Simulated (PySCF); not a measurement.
Excited-state calculation, with input and output: CF$_{3}$S

- system: CF$_{3}$S, multiplicity 2, SMILES FC(F)(F)[S]
- method: ADC(2)/3-21G, UHF (PySCF 2.14.0)

The geometry comes from this level: PBE0-D4/def2-TZVP.

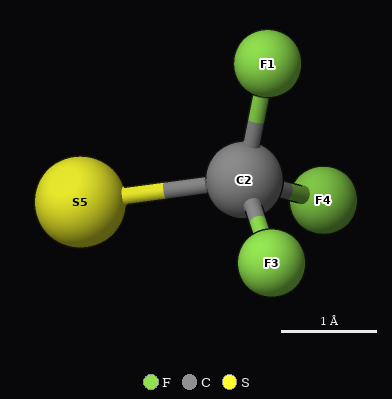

Figure 1. The structure (ball-and-stick view, seen at a tilt; atoms are numbered from 1 in the order of the input). Bond lengths as drawn: C–F 1.33 Å and C–S 1.80 Å.

### Input file (calc.py)
```python
from pyscf import gto, adc

mol = gto.M(
    atom='''
F      0.248000     0.105000     1.332100
C      0.016900    -0.077100     0.034200
F     -1.219000    -0.558300    -0.109200
F      0.877600    -0.998800    -0.391000
S      0.126400     1.455500    -0.907500
''',
    max_memory=1860,
    basis='3-21g',
    verbose=3,
    spin=1,
)

hf = mol.UHF()
hf.conv_tol = 1e-10
hf.kernel()
if not hf.converged:
    hf = hf.newton().run(hf.mo_coeff, hf.mo_occ)

myadc = adc.ADC(hf, frozen=(9, 9))
myadc.method = 'adc(2)'

myadc.method_type = 'ee'
e, vec, osc, x = myadc.kernel(nroots=3)

roots = e * 27.211386
print('root  energy (eV)  strength')
for i, (w, f) in enumerate(zip(roots, osc), 1):
    print('%3d %10.4f %10.5f' % (i, w, f))
```

Launch command:
```bash
OMP_NUM_THREADS=1 python calc.py
```

### What the program printed
```
WARN: HOMO -0.307977087557831 >= LUMO -0.307977087557831

converged SCF energy = -729.89861489519  <S^2> = 0.75310233  2S+1 = 2.0030999
MP2 correlation energy of reference state (a.u.) = -0.47548397
root  energy (eV)  strength
  1     0.0464    0.00000
  2     3.5991    0.00454
  3     6.7560    0.00042
```

### Results in brief

| quantity | value |
| --- | --- |
| outcome | converged |
| SCF energy | −729.898615 hartree |
| correlation energy | −0.475484 hartree |
| basis functions | 49 |
| ⟨S²⟩ | 0.753 |
| hardware | 1 thread of Arm Neoverse V1, 24 GiB of memory available, shared host |
| wall time | 6.3 s |
| peak memory | 0.33 GiB |
